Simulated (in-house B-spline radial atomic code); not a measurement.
# Sc¹⁰⁺: excited configurations

How much energy does it take to promote electrons of Sc¹⁰⁺ to other shells? Each configuration is solved by itself and compared with the reference.

Program: in-house B-spline radial atomic code version 1. Level of theory: Dirac-Hartree-Fock, average of configuration, Fermi nucleus, basis-set limit. These are calculated values, not measurements, unless marked.

### Step 1. The system

| Item | Value |
| --- | --- |
| element | scandium (Z = 21) |
| charge | +10 |
| electrons | 11 |
| configuration | [Ne] 3s1 |
| Hamiltonian | Dirac-Coulomb |
| nucleus | Fermi, rms radius 3.546 fm |

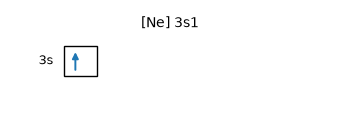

Occupation of the outer shells (arrows by Hund's rule).

The boxes draw the filling by Hund's rule, which heavy ions in jj coupling don't follow; these runs average over all states of the configuration.

Input settings:

```ini
Z = 21
electrons = 11.0
configuration = [Ne] 3s1
hamiltonian = dirac
method = hf
spin_polarised = False
nucleus = fermi
rms_radius = 3.5459
mass_number = 45
atomic_mass = 44.955907051
speed_of_light = 137.035999084
```

The reference is known from an earlier run: -726.292833 hartree in all. Up to eight levels, counted from the top:

| orbital | occupation | energy (eV) | <r> (bohr) |
| --- | --- | --- | --- |
| 1s1/2 | 2 | -4784.70 | 0.07292 |
| 2s1/2 | 2 | -751.57 | 0.3370 |
| 2p1/2 | 2 | -658.95 | 0.3006 |
| 2p3/2 | 4 | -654.07 | 0.3030 |
| 3s1/2 | 1 | -249.38 | 0.9130 |

### Step 2. [Ne] 5d1

Settings: those of step 1 with these lines changed.

```diff
@@ -2,3 +2,3 @@
 electrons = 11.0
-configuration = [Ne] 3s1
+configuration = [Ne] 5d1
 hamiltonian = dirac
```

Main fields of the result record, rounded:

```text
status: converged
scf [iteration, energy, orbital gradient]:
  - [1, -709.37163105, 1.39]
  - [2, -719.459291335, 0.211]
  - [3, -719.598553066, 0.0922]
  - [4, -719.625627005, 0.0407]
  - [5, -719.63205044, 0.00438]
  - [6, -719.632145417, 4.44e-05]
  - [7, -719.632145424, 1.08e-06]
  - [8, -719.632145424, 4.94e-08]
energy [hartree]: {"total": -719.632145424, "kinetic": 726.78221915, "nuclear": -1604.01789879, "coulomb": 189.31859827, "exact_exchange": -31.7150640565}
breit [hartree]: {"gaunt": 0.2340629, "retardation": -0.01832578, "frequency_dependence": -0.0003493049}
qed [hartree]: {"self_energy": 0.1597984, "uehling": -0.01204797, "wichmann_kroll": 4.871991e-05}
recoil [hartree]: 0.00715975
total_with_corrections [hartree]: -719.261798665
orbitals [hartree, bohr; first row names the columns]:
  - ["name", "occ", "eps", "<r>"]
  - ["1s1/2", 2.0, -176.72904, 0.072921]
  - ["2s1/2", 2.0, -28.368379, 0.33667]
  - ["2p1/2", 2.0, -25.00874, 0.29985]
  - ["2p3/2", 4.0, -24.828581, 0.30224]
  - ["5d3/2", 0.4, -2.5024469, 3.0191]
  - ["5d5/2", 0.6, -2.5016446, 3.0202]
sum_r [bohr^k]: {"-1": 76.38187, "1": 5.647594, "2": 11.31654}
energy_minus_base [hartree]: 6.66068711
energy_minus_base_with_corrections [hartree]: 6.65777675
```

It took 0.7 s on 1 thread, shared host.

energy_minus_base is the energy less that of the reference run.

### Step 3. [He] 2s2 2p5 3s1 7s1

Settings: those of step 2 with these lines changed.

```diff
@@ -2,3 +2,3 @@
 electrons = 11.0
-configuration = [Ne] 5d1
+configuration = [He] 2s2 2p5 3s1 7s1
 hamiltonian = dirac
```

From the record:

```text
status: converged
scf [iteration, energy, orbital gradient]:
  - [1, -693.027099428, 1.6]
  - [2, -703.603558035, 0.181]
  - [3, -703.715379233, 0.0803]
  - [4, -703.737840861, 0.036]
  - [5, -703.743431054, 0.00367]
  - [6, -703.743497231, 0.000169]
  - [7, -703.743497317, 0.000123]
  - [8, -703.74349732, 2.41e-06]
  - [9, -703.74349732, 1.33e-06]
  - [10, -703.74349732, 5.45e-07]
  - [11, -703.74349732, 5.55e-08]
energy [hartree]: {"total": -703.74349732, "kinetic": 710.921444967, "nuclear": -1556.4164555, "coulomb": 169.666305514, "exact_exchange": -27.9147923039}
breit [hartree]: {"gaunt": 0.2222804, "retardation": -0.01660978, "frequency_dependence": -0.0002984757}
qed [hartree]: {"self_energy": 0.1618216, "uehling": -0.01219729, "wichmann_kroll": 4.932125e-05}
recoil [hartree]: 0.007175525
total_with_corrections [hartree]: -703.381276046
orbitals [hartree, bohr; first row names the columns]:
  - ["name", "occ", "eps", "<r>"]
  - ["1s1/2", 2.0, -179.0754, 0.072839]
  - ["2s1/2", 2.0, -29.729783, 0.33161]
  - ["2p1/2", 1.6667, -26.675778, 0.29316]
  - ["2p3/2", 3.3333, -26.48936, 0.29545]
  - ["3s1/2", 1.0, -10.201706, 0.87778]
  - ["7s1/2", 1.0, -1.4224207, 5.8594]
sum_r [bohr^k]: {"-1": 74.11514, "1": 9.01955, "2": 39.99583}
energy_minus_base [hartree]: 22.5493352
energy_minus_base_with_corrections [hartree]: 22.5382994
```

Wall time 0.66 s (1 thread, shared host).

### Step 4. [He] 2s2 2p5 3s1 6s1

Settings: those of step 3 with these lines changed.

```diff
@@ -2,3 +2,3 @@
 electrons = 11.0
-configuration = [He] 2s2 2p5 3s1 7s1
+configuration = [He] 2s2 2p5 3s1 6s1
 hamiltonian = dirac
```

From the record:

```text
status: converged
scf [iteration, energy, orbital gradient]:
  - [1, -693.594258683, 1.6]
  - [2, -704.155184043, 0.184]
  - [3, -704.269561153, 0.0814]
  - [4, -704.292429674, 0.0365]
  - [5, -704.298094736, 0.00473]
  - [6, -704.29816429, 0.000202]
  - [7, -704.298164475, 0.000153]
  - [8, -704.29816448, 9.23e-05]
  - [9, -704.298164483, 2.2e-06]
  - [10, -704.298164483, 1.41e-06]
  - [11, -704.298164483, 1.35e-07]
energy [hartree]: {"total": -704.298164483, "kinetic": 711.4799155, "nuclear": -1558.36658696, "coulomb": 170.510799534, "exact_exchange": -27.9222925615}
breit [hartree]: {"gaunt": 0.2223553, "retardation": -0.01661895, "frequency_dependence": -0.0002983278}
qed [hartree]: {"self_energy": 0.1618678, "uehling": -0.01220052, "wichmann_kroll": 4.933426e-05}
recoil [hartree]: 0.007182156
total_with_corrections [hartree]: -703.935827645
orbitals [hartree, bohr; first row names the columns]:
  - ["name", "occ", "eps", "<r>"]
  - ["1s1/2", 2.0, -178.98725, 0.072839]
  - ["2s1/2", 2.0, -29.646968, 0.33162]
  - ["2p1/2", 1.6667, -26.591549, 0.29319]
  - ["2p3/2", 3.3333, -26.405167, 0.29548]
  - ["3s1/2", 1.0, -10.109717, 0.8785]
  - ["6s1/2", 1.0, -1.9950396, 4.2066]
sum_r [bohr^k]: {"-1": 74.208, "1": 7.367614, "2": 21.45814}
energy_minus_base [hartree]: 21.9946681
energy_minus_base_with_corrections [hartree]: 21.9837478
```

It took 0.65 s on 1 thread, shared host.

### Step 5. [He] 2s2 2p5 3s1 6f1

Settings: those of step 4 with these lines changed.

```diff
@@ -2,3 +2,3 @@
 electrons = 11.0
-configuration = [He] 2s2 2p5 3s1 6s1
+configuration = [He] 2s2 2p5 3s1 6f1
 hamiltonian = dirac
```

From the record:

```text
status: converged
scf [iteration, energy, orbital gradient]:
  - [1, -693.301702686, 1.59]
  - [2, -703.867877209, 0.216]
  - [3, -703.998896697, 0.0965]
  - [4, -704.024740247, 0.0432]
  - [5, -704.031003407, 0.00447]
  - [6, -704.031085538, 3.03e-05]
  - [7, -704.031085544, 1.49e-06]
  - [8, -704.031085544, 2.17e-08]
energy [hartree]: {"total": -704.031085544, "kinetic": 711.203167871, "nuclear": -1557.76541324, "coulomb": 170.437564821, "exact_exchange": -27.9064050001}
breit [hartree]: {"gaunt": 0.2221617, "retardation": -0.01659611, "frequency_dependence": -0.0002986904}
qed [hartree]: {"self_energy": 0.1617449, "uehling": -0.01219195, "wichmann_kroll": 4.929968e-05}
recoil [hartree]: 0.007179308
total_with_corrections [hartree]: -703.669036991
orbitals [hartree, bohr; first row names the columns]:
  - ["name", "occ", "eps", "<r>"]
  - ["1s1/2", 2.0, -179.00331, 0.072839]
  - ["2s1/2", 2.0, -29.649115, 0.33159]
  - ["2p1/2", 1.6667, -26.597305, 0.29313]
  - ["2p3/2", 3.3333, -26.410836, 0.29542]
  - ["3s1/2", 1.0, -10.133589, 0.87467]
  - ["6f5/2", 0.42857, -1.6966305, 4.3125]
  - ["6f7/2", 0.57143, -1.6964629, 4.313]
sum_r [bohr^k]: {"-1": 74.17937, "1": 7.46957, "2": 22.76434}
energy_minus_base [hartree]: 22.261747
energy_minus_base_with_corrections [hartree]: 22.2505384
```

Wall time 0.77 s (1 thread, shared host).

### Step 6. Run with [He] 2s1 2p6 3s1 5f1

Settings: those of step 5 with these lines changed.

```diff
@@ -2,3 +2,3 @@
 electrons = 11.0
-configuration = [He] 2s2 2p5 3s1 6f1
+configuration = [He] 2s1 2p6 3s1 5f1
 hamiltonian = dirac
```

From the record:

```text
status: converged
scf [iteration, energy, orbital gradient]:
  - [1, -690.268860283, 2.87]
  - [2, -696.036838721, 1.54]
  - [3, -701.125812909, 0.244]
  - [4, -701.218902045, 0.129]
  - [5, -701.259906419, 0.0318]
  - [6, -701.265671761, 0.022]
  - [7, -701.266845624, 0.00407]
  - [8, -701.266973279, 0.00137]
  - [9, -701.266973883, 9.56e-05]
  - [10, -701.266973887, 3.1e-05]
  - [11, -701.266973887, 1.19e-06]
  - [12, -701.266973887, 4.79e-07]
  - [13, -701.266973887, 4.03e-08]
energy [hartree]: {"total": -701.266973887, "kinetic": 708.09756442, "nuclear": -1555.56866481, "coulomb": 173.687416561, "exact_exchange": -27.4832900595}
breit [hartree]: {"gaunt": 0.2262211, "retardation": -0.01819663, "frequency_dependence": -0.000371885}
qed [hartree]: {"self_energy": 0.1546084, "uehling": -0.01167543, "wichmann_kroll": 4.72166e-05}
recoil [hartree]: 0.006885421
total_with_corrections [hartree]: -700.909455658
orbitals [hartree, bohr; first row names the columns]:
  - ["name", "occ", "eps", "<r>"]
  - ["1s1/2", 2.0, -178.4851, 0.072945]
  - ["2s1/2", 1.0, -28.459754, 0.31881]
  - ["2p1/2", 2.0, -26.111824, 0.29456]
  - ["2p3/2", 4.0, -25.92498, 0.29689]
  - ["3s1/2", 1.0, -11.263165, 0.88819]
  - ["5f5/2", 0.42857, -2.4463138, 2.821]
  - ["5f7/2", 0.57143, -2.4460293, 2.8215]
sum_r [bohr^k]: {"-1": 74.07476, "1": 5.95082, "2": 10.69713}
energy_minus_base [hartree]: 25.0258587
energy_minus_base_with_corrections [hartree]: 25.0101198
```

It took 1.2 s on 1 thread, shared host.

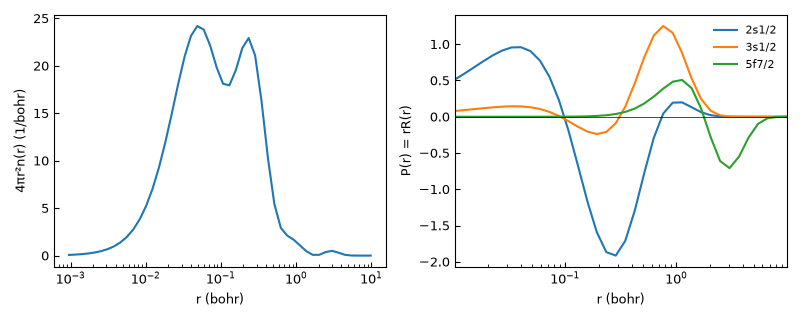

Radial density (left) and the radial functions of 2s1/2, 3s1/2, 5f7/2 (right).

Clear maxima of the radial density (full grid of the record): 0.049, 0.23, 3.0 bohr.

### Step 7. Run with [He] 2s2 2p5 3s1 7p1

Settings: those of step 6 with these lines changed.

```diff
@@ -2,3 +2,3 @@
 electrons = 11.0
-configuration = [He] 2s1 2p6 3s1 5f1
+configuration = [He] 2s2 2p5 3s1 7p1
 hamiltonian = dirac
```

From the record:

```text
status: converged
scf [iteration, energy, orbital gradient]:
  - [1, -692.980422772, 1.59]
  - [2, -703.539583008, 0.214]
  - [3, -703.656254907, 0.0965]
  - [4, -703.679588463, 0.0436]
  - [5, -703.685365406, 0.00412]
  - [6, -703.685432109, 3.62e-05]
  - [7, -703.685432116, 1.51e-06]
  - [8, -703.685432116, 1.96e-08]
energy [hartree]: {"total": -703.685432116, "kinetic": 710.859608124, "nuclear": -1556.28415967, "coulomb": 169.651426658, "exact_exchange": -27.9123072247}
breit [hartree]: {"gaunt": 0.2223266, "retardation": -0.01662868, "frequency_dependence": -0.0002992829}
qed [hartree]: {"self_energy": 0.1617428, "uehling": -0.01219165, "wichmann_kroll": 4.929849e-05}
recoil [hartree]: 0.007171318
total_with_corrections [hartree]: -703.323261747
orbitals [hartree, bohr; first row names the columns]:
  - ["name", "occ", "eps", "<r>"]
  - ["1s1/2", 2.0, -179.07539, 0.07284]
  - ["2s1/2", 2.0, -29.730476, 0.33163]
  - ["2p1/2", 1.6667, -26.677733, 0.29316]
  - ["2p3/2", 3.3333, -26.491329, 0.29545]
  - ["3s1/2", 1.0, -10.216385, 0.87425]
  - ["7p1/2", 0.33333, -1.3522328, 6.0181]
  - ["7p3/2", 0.66667, -1.3501977, 6.0273]
sum_r [bohr^k]: {"-1": 74.10884, "1": 9.180866, "2": 42.24283}
energy_minus_base [hartree]: 22.6074004
energy_minus_base_with_corrections [hartree]: 22.5963137
```

Wall time 0.52 s (1 thread, shared host).

### Step 8. [He] 2s1 2p6 3s1 3d1

Settings: those of step 7 with these lines changed.

```diff
@@ -2,3 +2,3 @@
 electrons = 11.0
-configuration = [He] 2s2 2p5 3s1 7p1
+configuration = [He] 2s1 2p6 3s1 3d1
 hamiltonian = dirac
```

From the record:

```text
status: converged
scf [iteration, energy, orbital gradient]:
  - [1, -695.321927374, 2.83]
  - [2, -700.326436008, 1.58]
  - [3, -706.040001846, 0.251]
  - [4, -706.143134392, 0.14]
  - [5, -706.191817899, 0.0315]
  - [6, -706.198258956, 0.0213]
  - [7, -706.199638323, 0.00469]
  - [8, -706.199817458, 0.0018]
  - [9, -706.199818614, 6.8e-05]
  - [10, -706.19981862, 3.99e-05]
  - [11, -706.19981862, 2.56e-06]
  - [12, -706.19981862, 4.77e-07]
  - [13, -706.19981862, 4.23e-08]
energy [hartree]: {"total": -706.19981862, "kinetic": 713.025485475, "nuclear": -1573.77326536, "coulomb": 182.211646691, "exact_exchange": -27.6636854291}
breit [hartree]: {"gaunt": 0.226799, "retardation": -0.01837784, "frequency_dependence": -0.0003709858}
qed [hartree]: {"self_energy": 0.1545225, "uehling": -0.01166939, "wichmann_kroll": 4.719217e-05}
recoil [hartree]: 0.006875786
total_with_corrections [hartree]: -705.841992392
orbitals [hartree, bohr; first row names the columns]:
  - ["name", "occ", "eps", "<r>"]
  - ["1s1/2", 2.0, -177.60424, 0.072941]
  - ["2s1/2", 1.0, -27.674544, 0.32027]
  - ["2p1/2", 2.0, -25.250031, 0.29545]
  - ["2p3/2", 4.0, -25.063813, 0.2978]
  - ["3s1/2", 1.0, -10.627022, 0.90392]
  - ["3d3/2", 0.4, -7.3888545, 0.84077]
  - ["3d5/2", 0.6, -7.3849292, 0.84151]
sum_r [bohr^k]: {"-1": 74.94165, "1": 3.993401, "2": 2.514695}
energy_minus_base [hartree]: 20.0930139
energy_minus_base_with_corrections [hartree]: 20.077583
```

Run time: 0.95 s. Hardware: 1 thread, shared host.

### Step 9. [He] 2s2 2p5 3s1 5s1

Settings: those of step 8 with these lines changed.

```diff
@@ -2,3 +2,3 @@
 electrons = 11.0
-configuration = [He] 2s1 2p6 3s1 3d1
+configuration = [He] 2s2 2p5 3s1 5s1
 hamiltonian = dirac
```

From the record:

```text
status: converged
scf [iteration, energy, orbital gradient]:
  - [1, -694.581853885, 1.61]
  - [2, -705.115897978, 0.188]
  - [3, -705.232477979, 0.0849]
  - [4, -705.255701815, 0.0381]
  - [5, -705.261529053, 0.0111]
  - [6, -705.261589411, 0.000264]
  - [7, -705.26158904, 0.000395]
  - [8, -705.261589107, 7.79e-05]
  - [9, -705.26158911, 2.26e-05]
  - [10, -705.261589111, 3.31e-06]
  - [11, -705.261589111, 2.87e-07]
  - [12, -705.261589111, 6e-08]
energy [hartree]: {"total": -705.261589111, "kinetic": 712.451161581, "nuclear": -1561.68947208, "coulomb": 171.914679774, "exact_exchange": -27.9379583831}
breit [hartree]: {"gaunt": 0.2225115, "retardation": -0.01663794, "frequency_dependence": -0.0002980218}
qed [hartree]: {"self_energy": 0.1619643, "uehling": -0.01220725, "wichmann_kroll": 4.936141e-05}
recoil [hartree]: 0.007193584
total_with_corrections [hartree]: -704.899013578
orbitals [hartree, bohr; first row names the columns]:
  - ["name", "occ", "eps", "<r>"]
  - ["1s1/2", 2.0, -178.83885, 0.07284]
  - ["2s1/2", 2.0, -29.50985, 0.33167]
  - ["2p1/2", 1.6667, -26.451395, 0.29325]
  - ["2p3/2", 3.3333, -26.265089, 0.29554]
  - ["3s1/2", 1.0, -9.9185856, 0.87719]
  - ["5s1/2", 1.0, -3.0329283, 2.8282]
sum_r [bohr^k]: {"-1": 74.36623, "1": 5.988301, "2": 10.62662}
energy_minus_base [hartree]: 21.0312434
energy_minus_base_with_corrections [hartree]: 21.0205618
```

It took 0.68 s on 1 thread, shared host.

### Step 10. Energies above the reference

| net move | configuration | energy above the reference (eV) | with Breit, QED, recoil (eV) | largest <r> (bohr) |
| --- | --- | --- | --- | --- |
| 3s → 5d | [Ne] 5d1 | 181.25 | 181.17 | 3.02 |
| 2s → 3d | [He] 2s1 2p6 3s1 3d1 | 546.76 | 546.34 | 0.904 |
| 2p → 5s | [He] 2s2 2p5 3s1 5s1 | 572.29 | 572.00 | 2.83 |
| 2p → 6s | [He] 2s2 2p5 3s1 6s1 | 598.51 | 598.21 | 4.21 |
| 2p → 6f | [He] 2s2 2p5 3s1 6f1 | 605.77 | 605.47 | 4.31 |
| 2p → 7s | [He] 2s2 2p5 3s1 7s1 | 613.60 | 613.30 | 5.86 |
| 2p → 7p | [He] 2s2 2p5 3s1 7p1 | 615.18 | 614.88 | 6.03 |
| 2s → 5f | [He] 2s1 2p6 3s1 5f1 | 680.99 | 680.56 | 2.82 |

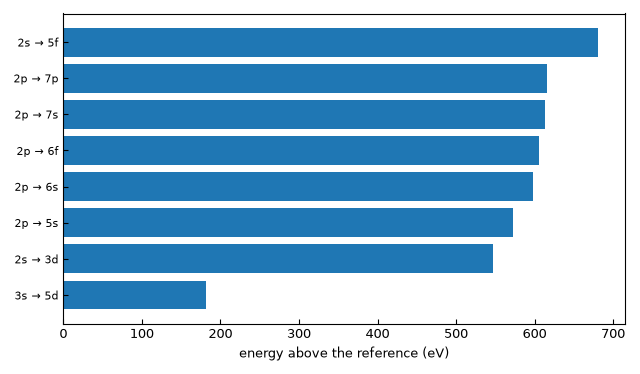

The configurations in order of energy, labelled by the net move of electrons.

Quantum defects of the promoted electron, δ = n − ζ/√(−2ε) with ζ = 11 and ε its orbital energy in hartree:

| promotion | δ |
| --- | --- |
| 3s → 5d | 0.083 |
| 2p → 5s | 0.534 |
| 2p → 6s | 0.493 |
| 2p → 6f | 0.028 |
| 2p → 7s | 0.478 |
| 2p → 7p | 0.308 |
| 2s → 5f | 0.027 |

**Reading.** The lowest of them is 3s → 5d at 181.25 eV and the highest 2s → 5f at 680.99 eV. 7 of them lie more than 2 % above the ionisation threshold that Koopmans' theorem gives (249.38 eV), where such states can decay by emitting an electron. Of those tabulated, the defect is largest for 5s (0.53) and least for 5f (0.03): low angular momentum penetrates the core, high angular momentum stays outside it. Two partly filled shells share a symmetry and can mix in the average, which may lower the energy, for: 2s → 3d; 2p → 5s; 2p → 6s; 2p → 7s; 2p → 7p; 2s → 5f. These are averages over configurations, without correlation, not spectroscopic levels.
